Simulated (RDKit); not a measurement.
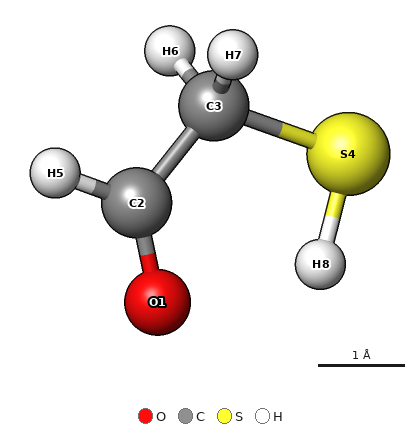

*The starting structure (ball-and-stick view, seen at a tilt; atoms are numbered from 1 in the order of the input).*

Geometry relaxation, with input and output: C₂H₄OS

System: C₂H₄OS, SMILES O=CCS.
Method: UFF (RDKit 2026.09.1).

The geometry comes from this level: GFN2-xTB.

Input file (ff.py):
```python
# UFF minimise with RDKit
import json
import numpy as np
from rdkit import Chem
from rdkit.Chem import AllChem
from rdkit.Chem import rdDetermineBonds

mol = Chem.MolFromXYZFile("mol.xyz")
rdDetermineBonds.DetermineBonds(mol, charge=0)
print("perceived SMILES:", Chem.MolToSmiles(Chem.RemoveHs(mol)))
symbols = [a.GetSymbol() for a in mol.GetAtoms()]
start = mol.GetConformer().GetPositions().copy()

ff = AllChem.UFFGetMoleculeForceField(mol)
e0 = ff.CalcEnergy()
print(f"start   E = {e0:.5f} kcal/mol")
path, flag, n = [], 1, 0
while flag and n < 2000:
    flag = ff.Minimize(maxIts=20, forceTol=0.0001)
    n += 20
    path.append((n, ff.CalcEnergy(), mol.GetConformer().GetPositions().tolist()))
    print(f"{n:5d}   E = {path[-1][1]:.5f} kcal/mol")
print("converged" if flag == 0 else "iteration limit reached")
final = mol.GetConformer().GetPositions()
for a, p in zip(symbols, final):
    print(f"{a:<2} {p[0]:11.5f} {p[1]:11.5f} {p[2]:11.5f}")
print(f"energy gained {e0 - path[-1][1]:.4f} kcal/mol")
json.dump(dict(symbols=symbols, start=start.tolist(), start_energy=e0, energy=path[-1][1], final=final.tolist(), path=path, success=flag == 0), open("results.json", "w"))
```

File mol.xyz:
```
8

O     -1.452300     0.248520    -0.897960
C     -0.403170     0.705800    -0.547970
C      0.601810     0.017050     0.323930
S      0.075660    -1.654430     0.826980
H     -0.076320     1.717540    -0.851320
H      1.550330    -0.056940    -0.212740
H      0.768500     0.617350     1.221410
H     -1.064510    -1.594880     0.137680
```

Machine: 1 thread of Intel Xeon @ 2.50GHz (Skylake/Cascade Lake), 64 GiB of memory available, shared host.

Command:
```bash
python ff.py
```

Output:
```
perceived SMILES: O=CCS
start   E = 13.62115 kcal/mol
   20   E = 5.81912 kcal/mol
   40   E = 3.01483 kcal/mol
   60   E = 2.97293 kcal/mol
   80   E = 2.72601 kcal/mol
  100   E = 0.64513 kcal/mol
  120   E = 0.55673 kcal/mol
  140   E = 0.55672 kcal/mol
converged
O     -1.39513     0.46466    -1.02341
C     -0.43449     0.87864    -0.39423
C      0.61992    -0.06622     0.08898
S     -0.06528    -1.19464     1.34044
H     -0.34020     1.94183    -0.19862
H      1.02390    -0.65147    -0.76395
H      1.44903     0.51169     0.54808
H     -0.85774    -1.88448     0.40271
energy gained 13.0644 kcal/mol
```

Trajectory as extended XYZ (Å, eV, eV/Å), 7 frames, from step=20 to step=140:
```
8
Properties=species:S:1:pos:R:3 step=20 energy=0.25234
O    -1.5659    0.4625   -0.6345
C    -0.4093    0.8230   -0.4691
C     0.6085    0.0116    0.2987
S    -0.0446   -1.5820    0.9695
H    -0.0866    1.7893   -0.8801
H     1.4803   -0.2085   -0.3731
H     1.0034    0.6134    1.1597
H    -0.9859   -1.9093   -0.0711
8
Properties=species:S:1:pos:R:3 step=40 energy=0.13073
O    -1.6254    0.5802   -0.4260
C    -0.4424    0.8838   -0.3812
C     0.5801   -0.0191    0.2506
S    -0.1716   -1.4756    1.0517
H    -0.1177    1.8220   -0.8178
H     1.2989   -0.3576   -0.5261
H     1.1419    0.5565    1.0171
H    -0.6638   -1.9903   -0.1683
8
Properties=species:S:1:pos:R:3 step=60 energy=0.12892
O    -1.6252    0.5967   -0.4468
C    -0.4441    0.8996   -0.3750
C     0.5688   -0.0211    0.2442
S    -0.1970   -1.4594    1.0644
H    -0.1124    1.8464   -0.7897
H     1.2674   -0.3785   -0.5412
H     1.1518    0.5450    0.9996
H    -0.6094   -2.0286   -0.1553
8
Properties=species:S:1:pos:R:3 step=80 energy=0.11821
O    -1.5415    0.4774   -0.7081
C    -0.4345    0.9014   -0.3717
C     0.5910   -0.0413    0.1797
S    -0.1996   -1.3426    1.2013
H    -0.1794    1.9661   -0.5096
H     1.1599   -0.5107   -0.6620
H     1.3150    0.5361    0.8096
H    -0.7110   -1.9864    0.0608
8
Properties=species:S:1:pos:R:3 step=100 energy=0.02797
O    -1.4293    0.4704   -0.9713
C    -0.4328    0.8863   -0.3979
C     0.6125   -0.0653    0.0938
S    -0.0947   -1.1893    1.3418
H    -0.3011    1.9557   -0.2496
H     1.0283   -0.6408   -0.7638
H     1.4386    0.5059    0.5684
H    -0.8215   -1.9228    0.3786
8
Properties=species:S:1:pos:R:3 step=120 energy=0.02414
O    -1.3952    0.4646   -1.0233
C    -0.4345    0.8786   -0.3942
C     0.6199   -0.0662    0.0890
S    -0.0653   -1.1945    1.3405
H    -0.3402    1.9419   -0.1986
H     1.0238   -0.6516   -0.7639
H     1.4491    0.5117    0.5481
H    -0.8576   -1.8844    0.4025
8
Properties=species:S:1:pos:R:3 step=140 energy=0.02414
O    -1.3951    0.4647   -1.0234
C    -0.4345    0.8786   -0.3942
C     0.6199   -0.0662    0.0890
S    -0.0653   -1.1946    1.3404
H    -0.3402    1.9418   -0.1986
H     1.0239   -0.6515   -0.7640
H     1.4490    0.5117    0.5481
H    -0.8577   -1.8845    0.4027
```

Key numbers:

| quantity | value |
| --- | --- |
| outcome | converged |
| total energy | 0.000887 hartree |
| peak memory | 0.074 GiB |

The RDKit run behind this (8 atoms in its input) needed 0.24 s of wall time on one thread of Intel Xeon Platinum 8259CL (Skylake/Cascade Lake). The machine was shared with other jobs.
